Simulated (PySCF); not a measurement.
```xyz
12

C    -2.0311   -0.1687   -0.2358
C    -0.9644    0.5911   -0.0571
N     0.3403    0.1100    0.0438
C     0.8446   -1.1652   -0.0109
N     2.1306   -1.1581    0.1296
N     2.5388    0.1172    0.2837
C     1.4797    0.8503    0.2314
F     1.4153    2.1609    0.3368
H    -3.0062    0.2760   -0.3035
H    -1.9752   -1.2396   -0.3194
H    -1.0217    1.6679    0.0268
H     0.2506   -2.0424   -0.1515
```

Geometry: GFN2-xTB.

Computed with B3LYP/def2-SVPD, SCF density, gas phase in PySCF 2.14.0.

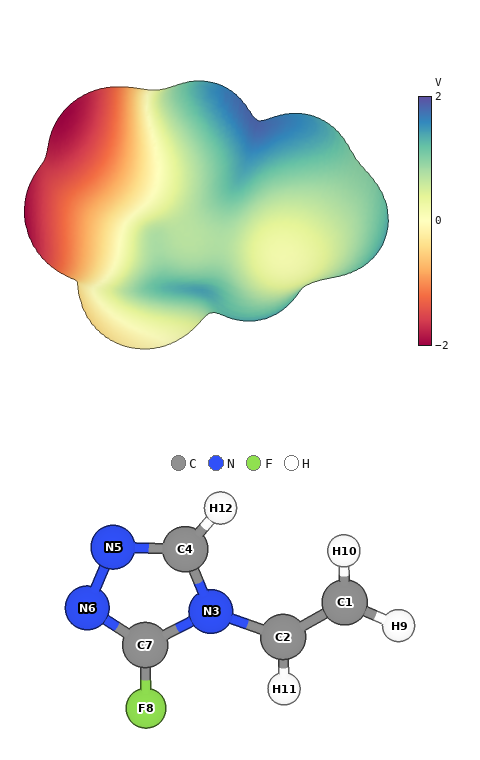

C4H4FN3 (SMILES C=Cn1cnnc1F). The electrostatic potential painted on the density surface at 0.002 e/bohr³, seen at a tilt; red is negative and blue positive. The bare structure is drawn below in the same view.

### Describe the electrostatic potential map.

The most negative region (about −2.0 V, or −46 kcal/mol for a unit charge) lies over N5 and N6, the most positive (about +1.8 V, or +42 kcal/mol for a unit charge) over H10 and H12.

The TDDFT B3LYP/def2-SVPD run behind this (12 atoms in its input) took 82 s (wall time) on one thread (processor not recorded).
